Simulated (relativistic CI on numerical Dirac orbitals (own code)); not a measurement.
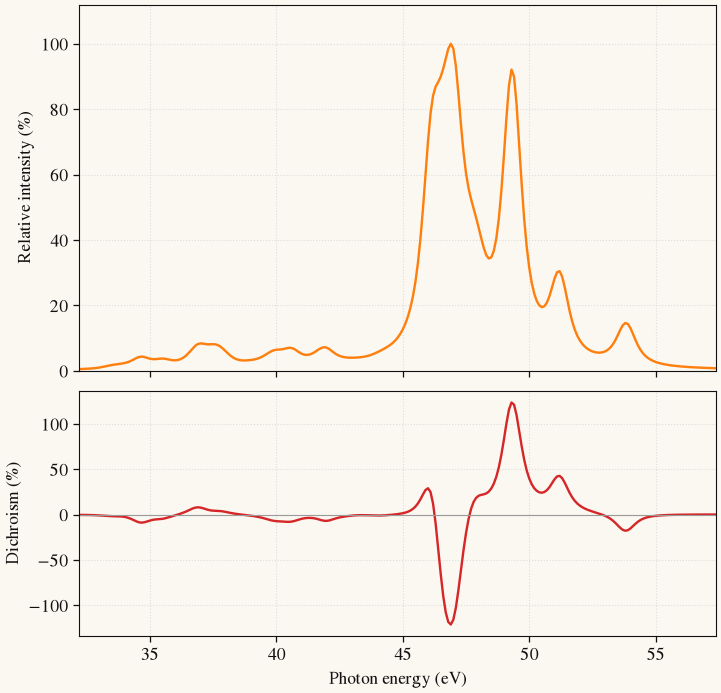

M₂,₃ X-ray absorption of Ti³⁺ (titanium, Z = 22), [Ar] 3d, in a field of Oh symmetry with 10Dq = 40,400 cm⁻¹. Multiplet model: relativistic Dirac–Coulomb–Breit theory, one configuration a step, Slater integrals scaled by 0.8, 10 K, Voigt broadening (Lorentzian 0.8 eV, Gaussian 0.3 eV full widths), computed with a radial Dirac CI code. Dichroism is for the ground state at zero temperature, magnetised by an exchange field of 10 meV on Sz.

> Give the peaks, the centroid and the ground-state spin.

The main maxima lie at 37.0 eV (8), 40.5 eV (7), 41.9 eV (7), 46.9 eV (100), 49.3 eV (92), 51.2 eV (30) and 53.8 eV (15), heights in % of the largest; the centroid is at 47.2 eV. The ground state has S = 0.50. The circular dichroism (Δm = −1 less Δm = +1) is largest at 49.3 eV, 124 % of the isotropic maximum. The magnetised ground state has ⟨Lz⟩ = 1.00 and ⟨Sz⟩ = −0.50.

Known limits: free-ion energies, so absolute edge positions are off by a few eV from solids; core and valence shell share one n, so the strongest features autoionise and are far broader and can lie several eV off in experiment.
